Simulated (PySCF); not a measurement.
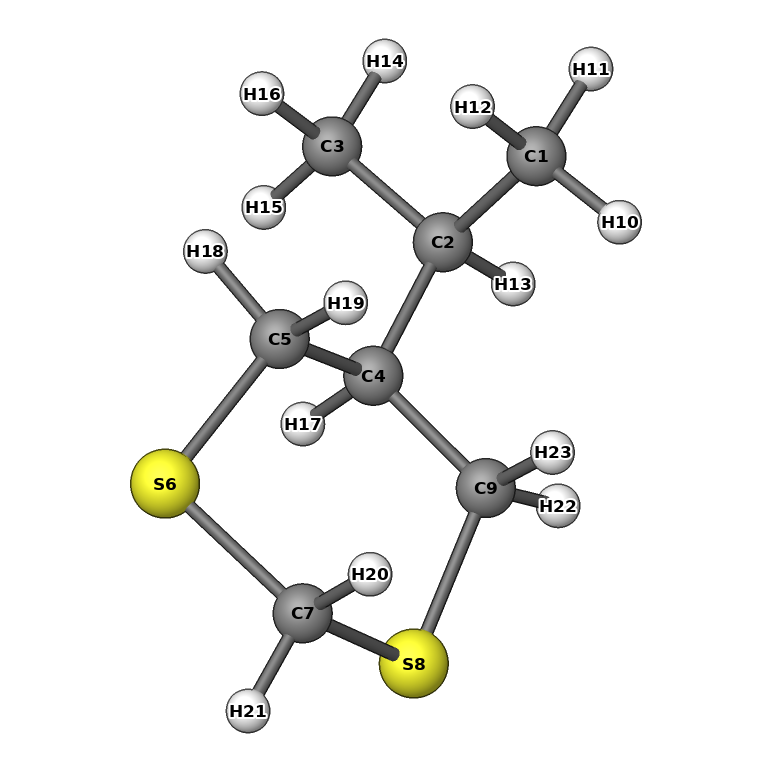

The questions are on IAO charges. The geometry was computed by an optimisation with PBE0-D3(BJ)/def2-SVP. No frequency run is at hand to confirm it as a minimum. Level of theory: PBE0/pcSseg-1 in acetone (IEF-PCM) (PySCF 2.14.0).

Give the IAO charges atom by atom.

| atom | value (e) |
| --- | --- |
| C1 | −0.42 |
| C2 | −0.09 |
| C3 | −0.41 |
| C4 | −0.11 |
| C5 | −0.34 |
| S6 | 0.06 |
| C7 | −0.45 |
| S8 | 0.06 |
| C9 | −0.34 |
| H10 | 0.14 |
| H11 | 0.14 |
| H12 | 0.13 |
| H13 | 0.13 |
| H14 | 0.14 |
| H15 | 0.14 |
| H16 | 0.13 |
| H17 | 0.13 |
| H18 | 0.16 |
| H19 | 0.14 |
| H20 | 0.16 |
| H21 | 0.19 |
| H22 | 0.16 |
| H23 | 0.14 |

The PBE0/pcSseg-1 NMR shielding run behind this (23 atoms in its input) took 2.4 min on one thread (processor not recorded).
